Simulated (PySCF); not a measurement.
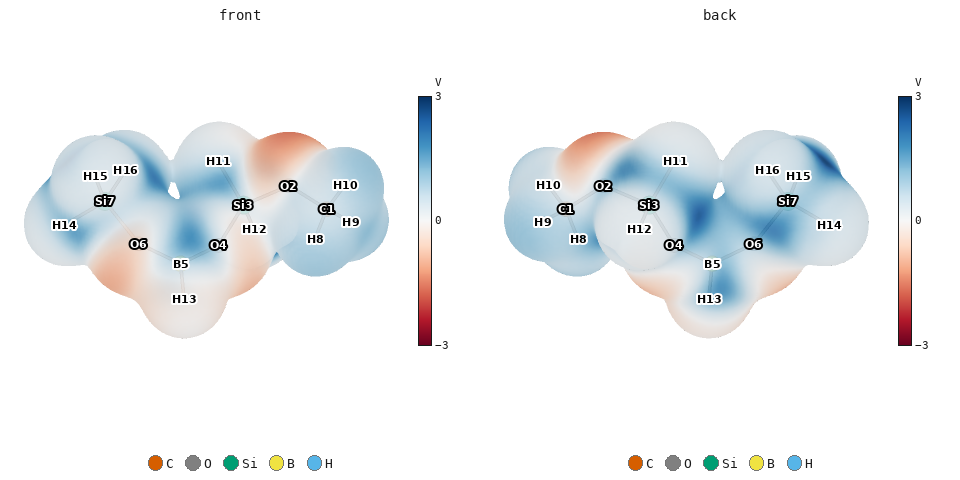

CH₉BO₃Si₂ (SMILES CO[SiH2]OBO[SiH3]). The molecular electrostatic potential painted on the density surface at 0.004 e/bohr³, seen from the front and from behind; red is negative and blue positive.

Geometry: GFN2-xTB.

The calculation used PBE0/pcSseg-1, SCF density, gas phase, non-relativistic (PySCF).

```tsv
atom	x (Å)	y (Å)	z (Å)
C	-3.2193	0.2462	-0.0139
O	-2.1230	-0.6100	0.1343
Si	-0.6884	-0.6326	-0.6078
O	-0.0134	0.8384	-0.5497
B	1.0301	1.6209	-0.2870
O	2.1808	1.1653	0.2007
Si	3.1073	-0.0220	0.7796
H	-2.9011	1.2906	-0.0413
H	-3.7587	0.0148	-0.9357
H	-3.8833	0.0926	0.8382
H	-0.0479	-1.6619	0.1931
H	-0.7660	-0.8882	-2.0474
H	0.9292	2.7787	-0.4964
H	4.3931	0.1965	0.1184
H	3.1631	0.2068	2.2239
H	2.5901	-1.3595	0.4796
```

Describe the electrostatic potential map.

Answer. The most negative region (about −1.5 V, or −35 kcal/mol for a unit charge) lies over O2, the most positive (about +2.4 V, or +55 kcal/mol for a unit charge) over Si3 and Si7. O2 is a likely acceptor of a hydrogen bond.

How polar is the molecule by this calculation?

Answer. Its dipole moment is 0.64 D.

Cost: the PBE0/pcSseg-1 NMR shielding run behind this (16 atoms in its input) needed 65 s of wall time on one thread of Arm Neoverse N1, with a peak memory of 0.8 GiB. The host was shared, so the time is rough.
